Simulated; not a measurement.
# A vibronic line shape

A model of a colour centre with displaced harmonic modes; the modes are chosen for illustration and stand for no material. The left panel shows one vibration and how strongly an electronic transition excites it, the right one the spectrum that follows, at 200 K and 400 K. The transition without any vibration lies at 1.374 eV (dashed).

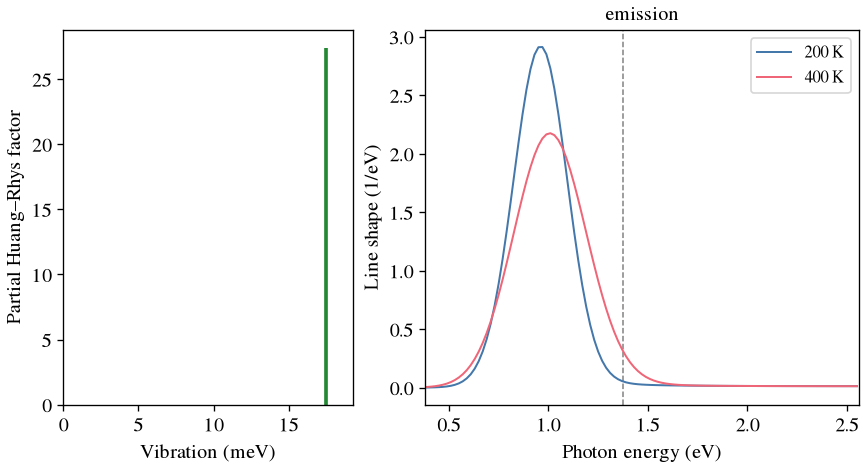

The Huang–Rhys factor is 27.40, the mean number of quanta that the transition leaves behind at low temperature, and the relaxation energy 0.48 eV. At absolute zero the zero-phonon line has a share exp(−27.40) = 1.3 × 10⁻¹² of the line shape, before the factor of the photon energy that emission and absorption add, so the spectrum is all sideband. From 200 K to 400 K the emission's width at half height goes from 300 to 400 meV.

Unless a measurement is named, the values are calculated.

Run time: 0.59 s on 1 thread of Arm Neoverse N1, shared host (sum-sidebands (post-processing)).
